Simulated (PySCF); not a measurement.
# Single-point calculation of AlLiBH$_{3}$

AlLiBH$_{3}$, computed with RKS r2SCAN-D4/def2-TZVPP, density fitting (PySCF 2.14.0).

The geometry comes from this level: PBE0-D4/def2-TZVP.

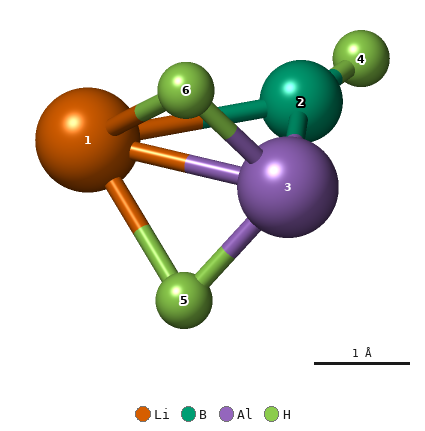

**Figure 1.** The input geometry (ball-and-stick view, seen at a tilt; atoms are numbered from 1 in the order of the input). Sticks mark near contacts.

**Input file**
```python
import json, numpy as np
from pyscf import gto, scf, dft, mp, cc
EV, BOHR = 27.211386245988, 0.529177210903
mol = gto.M(atom="""
Li 1.465182 -0.184897 0.484436
B -0.431659 -0.778394 -0.922425
Al -0.701399 0.761884 0.360767
H -0.816725 -1.524509 -1.775405
H 0.655543 1.652710 0.030475
H -0.133608 0.070495 1.755013
""", basis="def2-tzvpp", charge=0, spin=0, max_memory=4335, verbose=0)
def mean_field(mol, dm=None):
    mf = dft.RKS(mol, xc="r2scan").density_fit()
    mf.conv_tol = 1e-9; mf.grids.level = 4
    mf.kernel(dm0=dm)
    if not mf.converged: mf = mf.newton().run(mf.mo_coeff, mf.mo_occ)
    assert mf.converged
    return mf
def d4(mol):
    from pyscf.dispersion.dftd4 import DFTD4Dispersion
    real = gto.M(atom=[(mol.atom_pure_symbol(i), mol.atom_coord(i)) for i in range(6)], unit='B', charge=mol.charge, spin=None, basis='def2-svp', verbose=0)
    r = DFTD4Dispersion(real, xc="r2scan", atm=True).get_dispersion(grad=True); return r["energy"], r["gradient"]
def energy_and_gradient(mol, dm=None):
    mf = mean_field(mol, dm); e, g = d4(mol)
    return mf, (mf.e_tot + e) * EV, (mf.nuc_grad_method().kernel()[:6] + g) * EV / BOHR
out = {}
mf = mean_field(mol); e = d4(mol)[0]
out.update(energy=(mf.e_tot + e) * EV, converged=True, dispersion=e * EV)
out['s2'] = mf.spin_square()[0]; out['nelec'] = mol.nelec
print(f"Total energy {out['energy']:.6f} eV, <S^2> {out['s2']:.4f}")
json.dump(out, open("out.json", "w"), default=float)
```

Run on 2 threads of AMD EPYC, 23 GiB of memory available, shared host.

Launch command:
```bash
OMP_NUM_THREADS=2 python run.py
```

**What the program printed**
```
Total energy -7522.960946 eV, <S^2> 0.0000
```

**Key numbers**

```json
{"quantity": "outcome", "value": "converged"}
{"quantity": "total energy", "value": "−7522.9609 eV"}
{"quantity": "dispersion energy", "value": "−0.0197 eV"}
{"quantity": "wall time", "value": "6.1 s (CPU time 12 s)"}
{"quantity": "peak memory", "value": "0.55 GiB"}
```
